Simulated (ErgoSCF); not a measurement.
# A workflow on PNH4 (SMILES N=[PH3])

We compute the energy (SVWN5/def2-SV(P)), then the energy (SVWN5/def2-SVP), then a single-point energy (SVWN5/def2-TZVP), then a single-point energy (SVWN5/def2-TZVPP) of PNH4. 

Program for the calculation: ErgoSCF 3.8.

3 further runs of the same task are left out: 3 set aside as unsound or not needed.

## (1) Starting point

The species is PNH4 (6 atoms), meant as a singlet with charge 0. SMILES: `N=[PH3]`. The coordinates come from a GFN2-xTB relaxation.

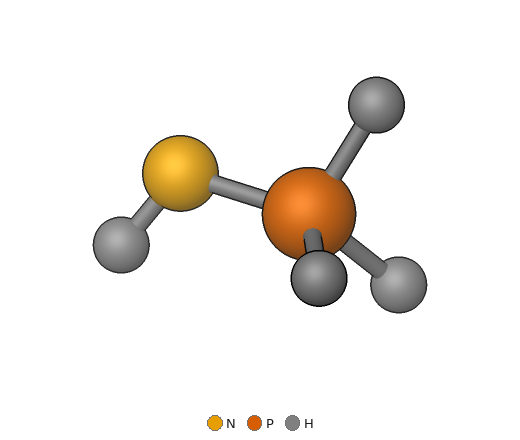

The structure, seen from a chosen angle (nitrogen amber, phosphorus orange, hydrogen grey).

## (2) The energy at SVWN5/def2-SV(P) (run 1)

Input file job.ego:

```
set_nthreads(1)
molecule_inline Angstrom
N      0.614450    -0.712610     0.868100
P     -0.156770     0.225050    -0.081540
H      1.035260    -1.519270     0.433750
H     -1.299680    -0.179570    -0.781270
H      0.465280     0.930830    -1.118320
H     -0.658550     1.255570     0.679280
EOF
tmpdir = "."
scf.max_number_of_iterations = 70
scf.use_diagonalization = 1
scf.convergence_threshold = 1e-06
scf.output_mulliken_pop = 1
basis = "def2-SV(P)"
run "SVWN5"
```

The basis set def2-SV(P) is read from a file made from the Basis Set Exchange's data (not shown).

On the command line:

```bash
$ ergo job.ego
```

The log of the run:

```text
[...]
INSC SCF_general constructor, number of basis functions: 40
[...]
INSC Energy   1 =       -206.96454456287
[...]
INDE E_LUMO =          0.00128694850
[...]
INSC Energy  21 =       -396.53623451167  ( diff     -0.000000000004491 )
[...]
RESC CONVERGED after  21 iterations.
RESC FINAL ENERGY:       -396.53623451167
[...]
INSC SCF: dipole_moment_x [atomic units] =      -0.35939491
INSC SCF: dipole_moment_y [atomic units] =       0.28737952
INSC SCF: dipole_moment_z [atomic units] =      -0.92136629
[...]
```

Run time: 3.6 s. Hardware: 1 thread of Arm Neoverse V1, shared host; peak memory 0.26 GiB.

## (3) A single-point energy at SVWN5/def2-SVP (run 2)

job.ego: that of step 2 with these lines changed.

```diff
@@ -14,3 +14,3 @@
 scf.output_mulliken_pop = 1
-basis = "def2-SV(P)"
+basis = "def2-SVP"
 run "SVWN5"
```

The basis set def2-SVP is read from a file made from the Basis Set Exchange's data (not shown).

On the command line:

```bash
$ ergo job.ego
```

The log of the run:

```text
[...]
INSC SCF_general constructor, number of basis functions: 52
[...]
INSC Energy   1 =       -168.89730927004
[...]
INDE E_LUMO =          0.00129028405
[...]
INSC Energy  26 =       -396.54895994615  ( diff     -0.000000000006025 )
[...]
RESC CONVERGED after  26 iterations.
RESC FINAL ENERGY:       -396.54895994615
[...]
INSC SCF: dipole_moment_x [atomic units] =      -0.36150616
INSC SCF: dipole_moment_y [atomic units] =       0.29957180
INSC SCF: dipole_moment_z [atomic units] =      -0.89282963
[...]
```

Run time: 6.6 s. Hardware: 1 thread of Arm Neoverse V1, shared host; peak memory 0.26 GiB.

Run 3 isn't shown in full; the table further down has it.

## (4) A single-point energy at SVWN5/def2-TZVPP (run 4)

job.ego: that of step 3 with these lines changed.

```diff
@@ -14,3 +14,3 @@
 scf.output_mulliken_pop = 1
-basis = "def2-SVP"
+basis = "def2-TZVPP"
 run "SVWN5"
```

The basis set def2-TZVPP is read from a file made from the Basis Set Exchange's data (not shown).

On the command line:

```bash
$ ergo job.ego
```

The log of the run:

```text
[...]
INSC SCF_general constructor, number of basis functions: 129
[...]
INSC Energy   1 =       -101.63861659428
[...]
INDE E_LUMO =         -0.03190760563
[...]
INSC Energy  15 =       -396.76188096418  ( diff     -0.000000000059686 )
[...]
RESC CONVERGED after  15 iterations.
RESC FINAL ENERGY:       -396.76188096418
[...]
INSC SCF: dipole_moment_x [atomic units] =      -0.39122799
INSC SCF: dipole_moment_y [atomic units] =       0.33802034
INSC SCF: dipole_moment_z [atomic units] =      -0.92317869
[...]
```

Wall time 57 s (1 thread of Arm Neoverse V1, shared host); peak memory 0.28 GiB.

## (5) Overview of the runs

```
run             level  energy (Eh)  dipole moment (D)  wall time
  1  SVWN5/def2-SV(P)  -396.536235               2.62      3.6 s
  2    SVWN5/def2-SVP  -396.548960               2.56      6.6 s
  3   SVWN5/def2-TZVP  -396.759599               2.72       41 s
  4  SVWN5/def2-TZVPP  -396.761881               2.69       57 s
```

Convergence of the total energy of singlet PNH4 with the basis set, against the last point:

```
 basis set  from the last (mEh)  wall time
def2-SV(P)             +225.646      3.6 s
  def2-SVP             +212.921      6.6 s
 def2-TZVP               +2.282       41 s
def2-TZVPP               +0.000       57 s
```

Convergence of the dipole moment of singlet PNH4 with the basis set, against the last point:

```
 basis set  from the last (D)  wall time
def2-SV(P)            -0.0717      3.6 s
  def2-SVP            -0.1254      6.6 s
 def2-TZVP            +0.0326       41 s
def2-TZVPP            +0.0000       57 s
```

## (6) Outcome

| quantity | value |
| --- | --- |
| run 4, SVWN5/def2-TZVPP: total energy | -396.76188 Eh |
| run 4, SVWN5/def2-TZVPP: dipole moment | 2.69 D |

In words: For the total energy of singlet PNH4 to stay within 10 mEh of the last point, def2-TZVP is the first point of the series from which all later ones do (41 s against 57 s). For the dipole moment of singlet PNH4 to stay within 0.1 D of the last point, def2-TZVP is the first point of the series from which all later ones do (41 s against 57 s). The dipole moment (its size) runs from 2.56 D (SVWN5/def2-SVP) to 2.72 D (SVWN5/def2-TZVP). All runs together took 1.8 min, the longest 57 s.
